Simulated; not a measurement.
Molecular dynamics of AlNH₄F₂ (part 1 of 4)

AlNH₄F₂, computed with RKS PBE0/def2-SVP.

It belongs to a series of runs on one base structure; here: dynamics from the highest image of the converged band. Figures and captions count atoms from 1; the log counts them from 0 in places.

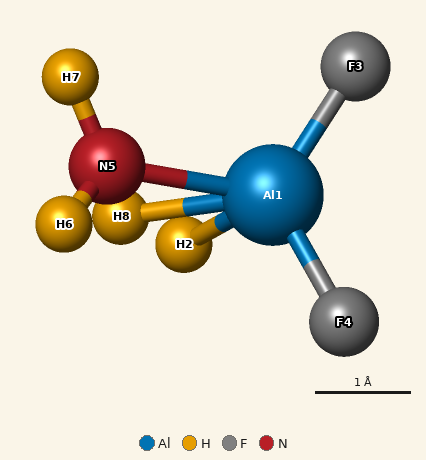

The starting structure (ball-and-stick view, seen at a tilt; atoms are numbered from 1 in the order of the input). Sticks mark near contacts.

## The input
```yaml
crystal:
  periodic: [false, false, false]
  atoms:
    - { symbol: Al, position_ang: [0.063971, -0.367179, -0.000562] }
    - { symbol: H, position_ang: [-0.211051, 0.051177, 1.723482] }
    - { symbol: F, position_ang: [1.53449, 0.252631, -0.456429] }
    - { symbol: F, position_ang: [-1.315008, -0.003342, -0.850182] }
    - { symbol: "N", position_ang: [0.104803, -2.054991, 0.790169] }
    - { symbol: H, position_ang: [-0.667116, -2.71287, 0.689454] }
    - { symbol: H, position_ang: [0.975285, -2.569181, 0.917074] }
    - { symbol: H, position_ang: [-0.117372, -0.942346, 1.679693] }
basis:
  gaussian: { orbitals: def2-SVP }
hamiltonian:
  xc: pbe0
md:
  timestep: 0.5
  n_steps: 200
  ensemble: nve
  temperature: 100.0
  initial_velocities: maxwell_boltzmann
  seed: 4183
```

Run as:
```bash
dft run input.yaml --threads 1 --pin off --max-ram 2048MiB --backend cpu --events-out ev --progress --plain --runs-dir out
```

## The program's output
```
Engine: dft, x86_64-unknown-linux-gnu
Functional definition: PBE0
  parameter a = 0.25
  parameter kappa = 0.804
  parameter beta = 0.06672455060314922
  exchange = (1 - a)*pbe_x(kappa = kappa, mu = beta*pi^2/3) + a*exact_x
  correlation = pbe_c(beta = beta)
817 factors; integrals over basis functions are off by at most 3.3e-4 eV
mean field evaluation 1: about -13564.5751 eV, gradient 6.5e1 eV
mean field evaluation 2: about -13555.1772 eV, gradient 9.4e1 eV
mean field evaluation 4: about -13571.8903 eV, gradient 2.0e0 eV
mean field evaluation 8: about -13571.9179 eV, gradient 1.8e-2 eV
mean field -13571.91788458 eV, -498.7587828820 hartree, gradient 4.7e-5 eV, S^2 0.000000; 0 other end points of the search recorded, 0 dependent functions left out
the calculation of the forces begins
reference -13571.91791484 eV, -498.7587839939 hartree; 21, 21 occupied and 59, 59 virtual orbitals, 817 factors
md step     0: t =     0.00 fs  T =   100.0 K  F+E_penalty+E_count = -13571.91788458 eV  E_kin = 0.077556 eV  conserved = -13571.84032858 eV  (23 SCF iters)
these checks for a lower state are left out or cut short: starts, cluster_reference, orbital_swaps, neighbouring_geometries, increment
817 factors; integrals over basis functions are off by at most 3.3e-4 eV
mean field evaluation 16: about -13571.9155 eV, gradient 4.5e-1 eV
mean field -13571.91609581 eV, -498.7587171459 hartree, gradient 1.8e-5 eV, S^2 0.000000; 0 other end points of the search recorded, 0 dependent functions left out
the calculation of the forces begins
reference -13571.91612607 eV, -498.7587182580 hartree; 21, 21 occupied and 59, 59 virtual orbitals, 817 factors
md step     1: t =     0.50 fs  T =    97.7 K  F+E_penalty+E_count = -13571.91609581 eV  E_kin = 0.075798 eV  conserved = -13571.84029807 eV  (23 SCF iters)
[... from here on the SCF iterations and repeated set-up lines of each step are left out, up to the last step ...]
md step     2: t =     1.00 fs  T =    91.2 K  F+E_penalty+E_count = -13571.91097213 eV  E_kin = 0.070761 eV  conserved = -13571.84021114 eV  (23 SCF iters)
md step     3: t =     1.50 fs  T =    82.2 K  F+E_penalty+E_count = -13571.90387343 eV  E_kin = 0.063772 eV  conserved = -13571.84010181 eV  (23 SCF iters)
md step     4: t =     2.00 fs  T =    72.8 K  F+E_penalty+E_count = -13571.89650578 eV  E_kin = 0.056493 eV  conserved = -13571.84001293 eV  (23 SCF iters)
md step     5: t =     2.50 fs  T =    64.8 K  F+E_penalty+E_count = -13571.89025827 eV  E_kin = 0.050282 eV  conserved = -13571.83997577 eV  (23 SCF iters)
md step     6: t =     3.00 fs  T =    59.0 K  F+E_penalty+E_count = -13571.88572077 eV  E_kin = 0.045726 eV  conserved = -13571.83999476 eV  (22 SCF iters)
md step     7: t =     3.50 fs  T =    54.9 K  F+E_penalty+E_count = -13571.88261472 eV  E_kin = 0.042569 eV  conserved = -13571.84004596 eV  (22 SCF iters)
md step     8: t =     4.00 fs  T =    51.7 K  F+E_penalty+E_count = -13571.88015235 eV  E_kin = 0.040060 eV  conserved = -13571.84009284 eV  (23 SCF iters)
md step     9: t =     4.50 fs  T =    48.4 K  F+E_penalty+E_count = -13571.87760690 eV  E_kin = 0.037503 eV  conserved = -13571.84010383 eV  (23 SCF iters)
md step    10: t =     5.00 fs  T =    44.8 K  F+E_penalty+E_count = -13571.87480206 eV  E_kin = 0.034735 eV  conserved = -13571.84006748 eV  (23 SCF iters)
md step    11: t =     5.50 fs  T =    41.6 K  F+E_penalty+E_count = -13571.87229412 eV  E_kin = 0.032298 eV  conserved = -13571.83999590 eV  (22 SCF iters)
md step    12: t =     6.00 fs  T =    40.3 K  F+E_penalty+E_count = -13571.87118715 eV  E_kin = 0.031269 eV  conserved = -13571.83991823 eV  (23 SCF iters)
md step    13: t =     6.50 fs  T =    42.3 K  F+E_penalty+E_count = -13571.87268014 eV  E_kin = 0.032812 eV  conserved = -13571.83986768 eV  (23 SCF iters)
md step    14: t =     7.00 fs  T =    48.6 K  F+E_penalty+E_count = -13571.87754962 eV  E_kin = 0.037683 eV  conserved = -13571.83986659 eV  (22 SCF iters)
md step    15: t =     7.50 fs  T =    59.2 K  F+E_penalty+E_count = -13571.88580013 eV  E_kin = 0.045883 eV  conserved = -13571.83991669 eV  (23 SCF iters)
md step    16: t =     8.00 fs  T =    73.0 K  F+E_penalty+E_count = -13571.89664373 eV  E_kin = 0.056648 eV  conserved = -13571.83999585 eV  (23 SCF iters)
md step    17: t =     8.50 fs  T =    88.7 K  F+E_penalty+E_count = -13571.90883990 eV  E_kin = 0.068772 eV  conserved = -13571.84006788 eV  (29 SCF iters)
md step    18: t =     9.00 fs  T =   104.7 K  F+E_penalty+E_count = -13571.92126268 eV  E_kin = 0.081167 eV  conserved = -13571.84009612 eV  (29 SCF iters)
md step    19: t =     9.50 fs  T =   120.4 K  F+E_penalty+E_count = -13571.93347355 eV  E_kin = 0.093415 eV  conserved = -13571.84005826 eV  (25 SCF iters)
md step    20: t =    10.00 fs  T =   136.8 K  F+E_penalty+E_count = -13571.94606924 eV  E_kin = 0.106113 eV  conserved = -13571.83995587 eV  (28 SCF iters)
md step    21: t =    10.50 fs  T =   155.8 K  F+E_penalty+E_count = -13571.96065816 eV  E_kin = 0.120843 eV  conserved = -13571.83981481 eV  (27 SCF iters)
md step    22: t =    11.00 fs  T =   180.2 K  F+E_penalty+E_count = -13571.97946442 eV  E_kin = 0.139790 eV  conserved = -13571.83967480 eV  (28 SCF iters)
md step    23: t =    11.50 fs  T =   212.9 K  F+E_penalty+E_count = -13572.00472222 eV  E_kin = 0.165149 eV  conserved = -13571.83957366 eV  (27 SCF iters)
md step    24: t =    12.00 fs  T =   256.0 K  F+E_penalty+E_count = -13572.03811172 eV  E_kin = 0.198577 eV  conserved = -13571.83953489 eV  (27 SCF iters)
md step    25: t =    12.50 fs  T =   310.6 K  F+E_penalty+E_count = -13572.08042472 eV  E_kin = 0.240854 eV  conserved = -13571.83957090 eV  (27 SCF iters)
md step    26: t =    13.00 fs  T =   376.1 K  F+E_penalty+E_count = -13572.13141995 eV  E_kin = 0.291717 eV  conserved = -13571.83970316 eV  (27 SCF iters)
md step    27: t =    13.50 fs  T =   450.8 K  F+E_penalty+E_count = -13572.18958014 eV  E_kin = 0.349593 eV  conserved = -13571.83998665 eV  (27 SCF iters)
md step    28: t =    14.00 fs  T =   529.8 K  F+E_penalty+E_count = -13572.25143193 eV  E_kin = 0.410922 eV  conserved = -13571.84051025 eV  (27 SCF iters)
md step    29: t =    14.50 fs  T =   604.9 K  F+E_penalty+E_count = -13572.31046070 eV  E_kin = 0.469128 eV  conserved = -13571.84133255 eV  (27 SCF iters)
md step    30: t =    15.00 fs  T =   663.1 K  F+E_penalty+E_count = -13572.35660796 eV  E_kin = 0.514290 eV  conserved = -13571.84231842 eV  (26 SCF iters)
md step    31: t =    15.50 fs  T =   690.8 K  F+E_penalty+E_count = -13572.37867530 eV  E_kin = 0.535735 eV  conserved = -13571.84294066 eV  (28 SCF iters)
md step    32: t =    16.00 fs  T =   683.0 K  F+E_penalty+E_count = -13572.37208511 eV  E_kin = 0.529710 eV  conserved = -13571.84237498 eV  (27 SCF iters)
md step    33: t =    16.50 fs  T =   656.9 K  F+E_penalty+E_count = -13572.34981995 eV  E_kin = 0.509488 eV  conserved = -13571.84033163 eV  (27 SCF iters)
md step    34: t =    17.00 fs  T =   652.8 K  F+E_penalty+E_count = -13572.34445558 eV  E_kin = 0.506302 eV  conserved = -13571.83815346 eV  (27 SCF iters)
md step    35: t =    17.50 fs  T =   708.8 K  F+E_penalty+E_count = -13572.38780813 eV  E_kin = 0.549708 eV  conserved = -13571.83810054 eV  (28 SCF iters)
md step    36: t =    18.00 fs  T =   824.6 K  F+E_penalty+E_count = -13572.48008430 eV  E_kin = 0.639499 eV  conserved = -13571.84058525 eV  (28 SCF iters)
md step    37: t =    18.50 fs  T =   955.9 K  F+E_penalty+E_count = -13572.58488216 eV  E_kin = 0.741392 eV  conserved = -13571.84349035 eV  (28 SCF iters)
md step    38: t =    19.00 fs  T =  1049.1 K  F+E_penalty+E_count = -13572.65844350 eV  E_kin = 0.813647 eV  conserved = -13571.84479695 eV  (24 SCF iters)
md step    39: t =    19.50 fs  T =  1076.2 K  F+E_penalty+E_count = -13572.67897482 eV  E_kin = 0.834685 eV  conserved = -13571.84429012 eV  (28 SCF iters)
md step    40: t =    20.00 fs  T =  1042.8 K  F+E_penalty+E_count = -13572.65162565 eV  E_kin = 0.808787 eV  conserved = -13571.84283869 eV  (27 SCF iters)
md step    41: t =    20.50 fs  T =   974.3 K  F+E_penalty+E_count = -13572.59690280 eV  E_kin = 0.755615 eV  conserved = -13571.84128756 eV  (27 SCF iters)
md step    42: t =    21.00 fs  T =   900.0 K  F+E_penalty+E_count = -13572.53806527 eV  E_kin = 0.697994 eV  conserved = -13571.84007147 eV  (27 SCF iters)
md step    43: t =    21.50 fs  T =   844.2 K  F+E_penalty+E_count = -13572.49401987 eV  E_kin = 0.654718 eV  conserved = -13571.83930144 eV  (27 SCF iters)
md step    44: t =    22.00 fs  T =   822.8 K  F+E_penalty+E_count = -13572.47707598 eV  E_kin = 0.638132 eV  conserved = -13571.83894391 eV  (27 SCF iters)
md step    45: t =    22.50 fs  T =   843.4 K  F+E_penalty+E_count = -13572.49308461 eV  E_kin = 0.654137 eV  conserved = -13571.83894757 eV  (26 SCF iters)
md step    46: t =    23.00 fs  T =   906.1 K  F+E_penalty+E_count = -13572.54205037 eV  E_kin = 0.702745 eV  conserved = -13571.83930492 eV  (27 SCF iters)
md step    47: t =    23.50 fs  T =  1003.4 K  F+E_penalty+E_count = -13572.61824759 eV  E_kin = 0.778185 eV  conserved = -13571.84006287 eV  (27 SCF iters)
md step    48: t =    24.00 fs  T =  1119.7 K  F+E_penalty+E_count = -13572.70969112 eV  E_kin = 0.868410 eV  conserved = -13571.84128065 eV  (26 SCF iters)
md step    49: t =    24.50 fs  T =  1231.1 K  F+E_penalty+E_count = -13572.79767837 eV  E_kin = 0.954772 eV  conserved = -13571.84290680 eV  (27 SCF iters)
md step    50: t =    25.00 fs  T =  1307.2 K  F+E_penalty+E_count = -13572.85836534 eV  E_kin = 1.013821 eV  conserved = -13571.84454403 eV  (26 SCF iters)
md step    51: t =    25.50 fs  T =  1321.0 K  F+E_penalty+E_count = -13572.86974214 eV  E_kin = 1.024512 eV  conserved = -13571.84523008 eV  (28 SCF iters)
md step    52: t =    26.00 fs  T =  1267.0 K  F+E_penalty+E_count = -13572.82641659 eV  E_kin = 0.982661 eV  conserved = -13571.84375561 eV  (28 SCF iters)
md step    53: t =    26.50 fs  T =  1180.7 K  F+E_penalty+E_count = -13572.75586595 eV  E_kin = 0.915704 eV  conserved = -13571.84016223 eV  (28 SCF iters)
md step    54: t =    27.00 fs  T =  1131.1 K  F+E_penalty+E_count = -13572.71437027 eV  E_kin = 0.877217 eV  conserved = -13571.83715295 eV  (28 SCF iters)
md step    55: t =    27.50 fs  T =  1171.5 K  F+E_penalty+E_count = -13572.74647322 eV  E_kin = 0.908586 eV  conserved = -13571.83788748 eV  (27 SCF iters)
md step    56: t =    28.00 fs  T =  1288.9 K  F+E_penalty+E_count = -13572.84129831 eV  E_kin = 0.999612 eV  conserved = -13571.84168664 eV  (24 SCF iters)
md step    57: t =    28.50 fs  T =  1414.5 K  F+E_penalty+E_count = -13572.94194412 eV  E_kin = 1.096999 eV  conserved = -13571.84494513 eV  (27 SCF iters)
md step    58: t =    29.00 fs  T =  1483.5 K  F+E_penalty+E_count = -13572.99616208 eV  E_kin = 1.150528 eV  conserved = -13571.84563397 eV  (27 SCF iters)
md step    59: t =    29.50 fs  T =  1474.8 K  F+E_penalty+E_count = -13572.98816979 eV  E_kin = 1.143834 eV  conserved = -13571.84433559 eV  (27 SCF iters)
md step    60: t =    30.00 fs  T =  1406.6 K  F+E_penalty+E_count = -13572.93330326 eV  E_kin = 1.090881 eV  conserved = -13571.84242254 eV  (26 SCF iters)
md step    61: t =    30.50 fs  T =  1312.4 K  F+E_penalty+E_count = -13572.85859626 eV  E_kin = 1.017810 eV  conserved = -13571.84078596 eV  (28 SCF iters)
md step    62: t =    31.00 fs  T =  1223.6 K  F+E_penalty+E_count = -13572.78867031 eV  E_kin = 0.948964 eV  conserved = -13571.83970626 eV  (28 SCF iters)
md step    63: t =    31.50 fs  T =  1162.1 K  F+E_penalty+E_count = -13572.74044277 eV  E_kin = 0.901303 eV  conserved = -13571.83913928 eV  (28 SCF iters)
md step    64: t =    32.00 fs  T =  1139.9 K  F+E_penalty+E_count = -13572.72303902 eV  E_kin = 0.884062 eV  conserved = -13571.83897747 eV  (28 SCF iters)
md step    65: t =    32.50 fs  T =  1160.3 K  F+E_penalty+E_count = -13572.73905804 eV  E_kin = 0.899876 eV  conserved = -13571.83918194 eV  (28 SCF iters)
md step    66: t =    33.00 fs  T =  1218.8 K  F+E_penalty+E_count = -13572.78509353 eV  E_kin = 0.945285 eV  conserved = -13571.83980840 eV  (28 SCF iters)
md step    67: t =    33.50 fs  T =  1302.4 K  F+E_penalty+E_count = -13572.85105723 eV  E_kin = 1.010104 eV  conserved = -13571.84095327 eV  (27 SCF iters)
md step    68: t =    34.00 fs  T =  1388.1 K  F+E_penalty+E_count = -13572.91916546 eV  E_kin = 1.076554 eV  conserved = -13571.84261133 eV  (27 SCF iters)
md step    69: t =    34.50 fs  T =  1444.7 K  F+E_penalty+E_count = -13572.96485991 eV  E_kin = 1.120449 eV  conserved = -13571.84441133 eV  (27 SCF iters)
md step    70: t =    35.00 fs  T =  1441.7 K  F+E_penalty+E_count = -13572.96349126 eV  E_kin = 1.118141 eV  conserved = -13571.84534985 eV  (28 SCF iters)
md step    71: t =    35.50 fs  T =  1369.1 K  F+E_penalty+E_count = -13572.90587056 eV  E_kin = 1.061803 eV  conserved = -13571.84406741 eV  (28 SCF iters)
md step    72: t =    36.00 fs  T =  1258.9 K  F+E_penalty+E_count = -13572.81680945 eV  E_kin = 0.976388 eV  conserved = -13571.84042155 eV  (28 SCF iters)
md step    73: t =    36.50 fs  T =  1181.5 K  F+E_penalty+E_count = -13572.75349004 eV  E_kin = 0.916331 eV  conserved = -13571.83715946 eV  (29 SCF iters)
md step    74: t =    37.00 fs  T =  1194.4 K  F+E_penalty+E_count = -13572.76405645 eV  E_kin = 0.926313 eV  conserved = -13571.83774359 eV  (25 SCF iters)
md step    75: t =    37.50 fs  T =  1287.1 K  F+E_penalty+E_count = -13572.83984571 eV  E_kin = 0.998251 eV  conserved = -13571.84159475 eV  (29 SCF iters)
md step    76: t =    38.00 fs  T =  1390.6 K  F+E_penalty+E_count = -13572.92342201 eV  E_kin = 1.078528 eV  conserved = -13571.84489368 eV  (28 SCF iters)
md step    77: t =    38.50 fs  T =  1439.6 K  F+E_penalty+E_count = -13572.96201779 eV  E_kin = 1.116516 eV  conserved = -13571.84550170 eV  (28 SCF iters)
md step    78: t =    39.00 fs  T =  1414.3 K  F+E_penalty+E_count = -13572.94095013 eV  E_kin = 1.096844 eV  conserved = -13571.84410661 eV  (28 SCF iters)
md step    79: t =    39.50 fs  T =  1334.2 K  F+E_penalty+E_count = -13572.87693241 eV  E_kin = 1.034738 eV  conserved = -13571.84219398 eV  (28 SCF iters)
md step    80: t =    40.00 fs  T =  1233.1 K  F+E_penalty+E_count = -13572.79700356 eV  E_kin = 0.956343 eV  conserved = -13571.84066092 eV  (28 SCF iters)
md step    81: t =    40.50 fs  T =  1140.5 K  F+E_penalty+E_count = -13572.72425569 eV  E_kin = 0.884541 eV  conserved = -13571.83971497 eV  (29 SCF iters)
md step    82: t =    41.00 fs  T =  1075.8 K  F+E_penalty+E_count = -13572.67356405 eV  E_kin = 0.834323 eV  conserved = -13571.83924127 eV  (28 SCF iters)
md step    83: t =    41.50 fs  T =  1048.8 K  F+E_penalty+E_count = -13572.65255516 eV  E_kin = 0.813443 eV  conserved = -13571.83911235 eV  (27 SCF iters)
md step    84: t =    42.00 fs  T =  1062.3 K  F+E_penalty+E_count = -13572.66322054 eV  E_kin = 0.823907 eV  conserved = -13571.83931363 eV  (28 SCF iters)
md step    85: t =    42.50 fs  T =  1111.7 K  F+E_penalty+E_count = -13572.70213254 eV  E_kin = 0.862201 eV  conserved = -13571.83993173 eV  (28 SCF iters)
md step    86: t =    43.00 fs  T =  1184.0 K  F+E_penalty+E_count = -13572.75932860 eV  E_kin = 0.918260 eV  conserved = -13571.84106833 eV  (27 SCF iters)
md step    87: t =    43.50 fs  T =  1256.6 K  F+E_penalty+E_count = -13572.81721523 eV  E_kin = 0.974532 eV  conserved = -13571.84268303 eV  (28 SCF iters)
md step    88: t =    44.00 fs  T =  1299.2 K  F+E_penalty+E_count = -13572.85196438 eV  E_kin = 1.007616 eV  conserved = -13571.84434814 eV  (26 SCF iters)
md step    89: t =    44.50 fs  T =  1284.1 K  F+E_penalty+E_count = -13572.84091652 eV  E_kin = 0.995862 eV  conserved = -13571.84505496 eV  (27 SCF iters)
md step    90: t =    45.00 fs  T =  1204.8 K  F+E_penalty+E_count = -13572.77799270 eV  E_kin = 0.934392 eV  conserved = -13571.84360081 eV  (27 SCF iters)
md step    91: t =    45.50 fs  T =  1095.6 K  F+E_penalty+E_count = -13572.68984603 eV  E_kin = 0.849735 eV  conserved = -13571.84011117 eV  (28 SCF iters)
md step    92: t =    46.00 fs  T =  1023.2 K  F+E_penalty+E_count = -13572.63081300 eV  E_kin = 0.793528 eV  conserved = -13571.83728495 eV  (27 SCF iters)
md step    93: t =    46.50 fs  T =  1037.6 K  F+E_penalty+E_count = -13572.64277649 eV  E_kin = 0.804740 eV  conserved = -13571.83803635 eV  (25 SCF iters)
md step    94: t =    47.00 fs  T =  1126.1 K  F+E_penalty+E_count = -13572.71487789 eV  E_kin = 0.873368 eV  conserved = -13571.84150940 eV  (27 SCF iters)
md step    95: t =    47.50 fs  T =  1226.0 K  F+E_penalty+E_count = -13572.79517479 eV  E_kin = 0.950872 eV  conserved = -13571.84430305 eV  (27 SCF iters)
md step    96: t =    48.00 fs  T =  1281.3 K  F+E_penalty+E_count = -13572.83846114 eV  E_kin = 0.993728 eV  conserved = -13571.84473362 eV  (27 SCF iters)
md step    97: t =    48.50 fs  T =  1275.8 K  F+E_penalty+E_count = -13572.83303629 eV  E_kin = 0.989474 eV  conserved = -13571.84356279 eV  (27 SCF iters)
md step    98: t =    49.00 fs  T =  1225.5 K  F+E_penalty+E_count = -13572.79253313 eV  E_kin = 0.950429 eV  conserved = -13571.84210373 eV  (28 SCF iters)
md step    99: t =    49.50 fs  T =  1155.6 K  F+E_penalty+E_count = -13572.73725092 eV  E_kin = 0.896233 eV  conserved = -13571.84101752 eV  (28 SCF iters)
md step   100: t =    50.00 fs  T =  1087.1 K  F+E_penalty+E_count = -13572.68343587 eV  E_kin = 0.843099 eV  conserved = -13571.84033692 eV  (27 SCF iters)
md step   101: t =    50.50 fs  T =  1033.9 K  F+E_penalty+E_count = -13572.64172289 eV  E_kin = 0.801821 eV  conserved = -13571.83990223 eV  (27 SCF iters)
md step   102: t =    51.00 fs  T =  1004.8 K  F+E_penalty+E_count = -13572.61891956 eV  E_kin = 0.779273 eV  conserved = -13571.83964701 eV  (28 SCF iters)
md step   103: t =    51.50 fs  T =  1004.7 K  F+E_penalty+E_count = -13572.61882382 eV  E_kin = 0.779178 eV  conserved = -13571.83964630 eV  (27 SCF iters)
md step   104: t =    52.00 fs  T =  1032.9 K  F+E_penalty+E_count = -13572.64112262 eV  E_kin = 0.801076 eV  conserved = -13571.84004647 eV  (28 SCF iters)
md step   105: t =    52.50 fs  T =  1081.0 K  F+E_penalty+E_count = -13572.67932652 eV  E_kin = 0.838360 eV  conserved = -13571.84096654 eV  (27 SCF iters)
md step   106: t =    53.00 fs  T =  1130.8 K  F+E_penalty+E_count = -13572.71933496 eV  E_kin = 0.876976 eV  conserved = -13571.84235924 eV  (27 SCF iters)
```

The PBE0/def2-SVP dynamics run behind this (8 atoms in its input) needed 4.8 min (wall time) on one thread of Intel Xeon 6975P-C (Granite Rapids), with a peak memory of 0.16 GiB. The host was shared with other jobs. The program was a development build.
